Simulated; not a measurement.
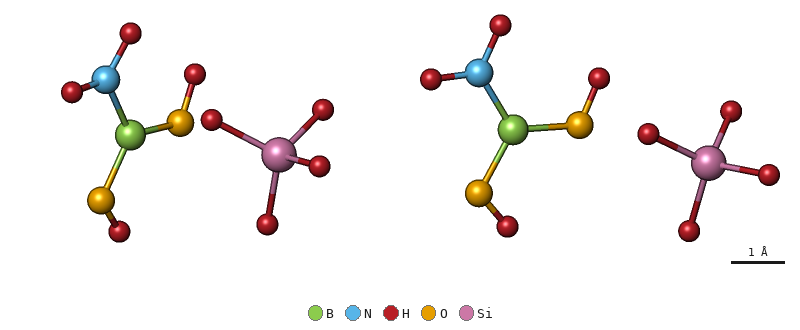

Two geometries of BSiNH8O2, drawn at one scale. One is the start of a relaxation, the other its converged end. The picture is a ball-and-stick view, seen at a tilt.

Level of theory: RKS PBE0/6-31G*. Set-up: no spin polarisation; force threshold 0.03 eV/Å; at most 50 steps.

### Which one is relaxed?

The right one is the relaxed one. The run was meant to prepare an end point of a later path (reaction) calculation, from a guessed geometry; whether the relaxed structure still is that end point isn't judged here. The energy falls by 27.3 kJ/mol in 16 geometry steps. The largest force component goes from 1.9 to 0.029 eV/Å. The largest move after the best rigid fit is that of an H atom, 1.03 Å. By element the largest moves are H 1.03 Å, N 0.61 Å, Si 0.59 Å, O 0.48 Å, B 0.34 Å. Near-neighbour distances that change, for instance: B–N 1.482 → 1.414 Å, H–Si 1.472 → 1.488 Å, B–O 1.377 → 1.386 Å, B–O 1.365 → 1.372 Å.

Limits of the set-up: the start holds two separate molecules, 2.3 Å apart at their closest, whose relative position is a soft coordinate and is computed without a dispersion correction.

Timing: the PBE0/6-31G* relaxation behind this (13 atoms in its input) took 18 s of wall time on 2 threads of AMD EPYC 9R45 (Zen 5), with a peak memory of 0.22 GiB. Launch command: `dft run input.yaml --threads 2 --pin off --max-ram 3072MiB --backend cpu --events-out ev --progress --plain --runs-dir out`. The host was shared, so the time is rough. The program was a development build.
